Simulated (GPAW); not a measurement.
# AgB₂: crystal density minus free atoms

AgB₂, hexagonal, space group P6/mmm (No. 191), a = 3.019 Å and c = 4.069 Å. Plotted is the PBE density from GPAW (a 550 eV cutoff and 9 × 9 × 6 k-points) minus the superposed densities of free spherical atoms, in a plane that holds the shortest B–B distance. The cell and the atoms were relaxed with PBE first. Orange marks more electrons than in the free atoms, purple fewer; grey discs hide the 0.65 Å about each nucleus in or near the plane.

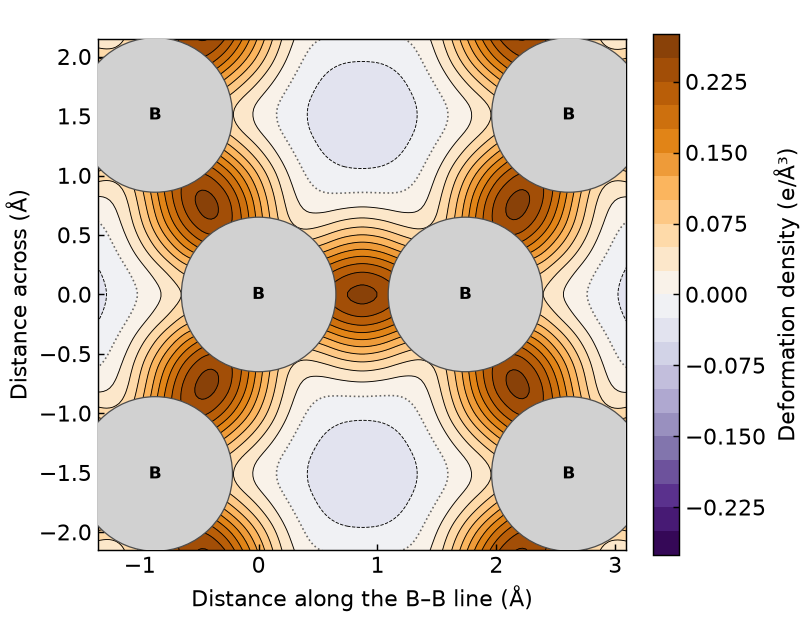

The two atoms are 1.74 Å apart, and the deformation density between them is highest about halfway, at 0.272 e/Å³. Such a ridge between two nuclei is what a covalent bond looks like: electrons are shared there. Counted over the region closer to an atom than to any other, the charges are B −0.18 e and Ag +0.36 e (positive where electrons were lost). In the whole cell, more than half an ångström from the nuclei, the deformation density runs from −0.154 to 0.272 e/Å³. The structure is taken as given: this run doesn't tell whether it is the form that the compound takes at room conditions.

Unless a measurement is named, the values are calculated.

Cost of the run (GPAW, SCF and density, PBE, AgB2, 3 atoms, k-mesh 9×9×6, cutoff 550 eV): 41 s of wall time on 1 thread of Intel Xeon at 2.80GHz (Skylake/Cascade Lake), shared host.
